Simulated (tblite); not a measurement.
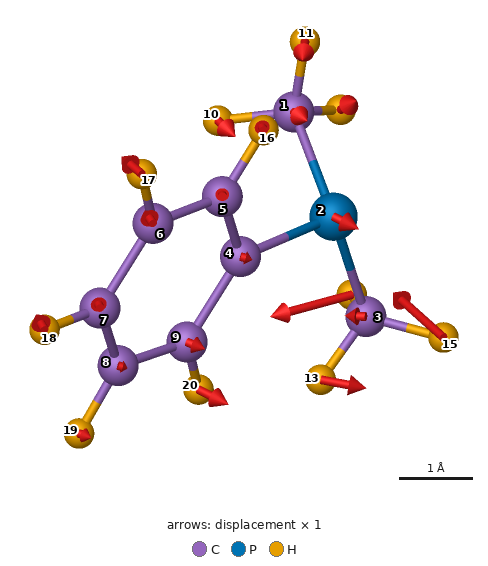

A relaxation of C₈H₁₁P. The starting structure is drawn; red arrows show the displacements, at their true length. The two geometries are superimposed by the best rigid fit.

Style: ball-and-stick. Shown from a free direction.

Computed with tblite 0.8.0, GFN2-xTB geometry optimisation, gas phase. 

> Which element moves most?

Hydrogen: up to 1.41 Å, against 0.42 Å for phosphorus.

> Describe the change and its energy.

After 173 geometry steps the energy has fallen by 17.8 kcal/mol. The atom that moves furthest after the best rigid fit is an H atom (1.41 Å). By element the largest moves are H 1.41 Å, P 0.42 Å, C 0.39 Å. Near-neighbour distances that change, for instance: C–H 1.140 → 1.089 Å, C–H 1.116 → 1.089 Å, C–H 1.097 → 1.080 Å, C–C 1.390 → 1.381 Å. Among the angles between lasting bonds that change: C–P–C 112.8° → 97.8°, C–P–C 107.2° → 96.9°, C–P–C 110.8° → 101.0°. Among other motions, torsion angles change about C–P by about 65°, C–P by about 25°.

The GFN2-xTB geometry optimisation behind this (20 atoms in its input) took 1.1 s on one thread of Arm Neoverse V2, with a peak memory of 0.18 GiB. The host was shared with other jobs, which can slow a run.
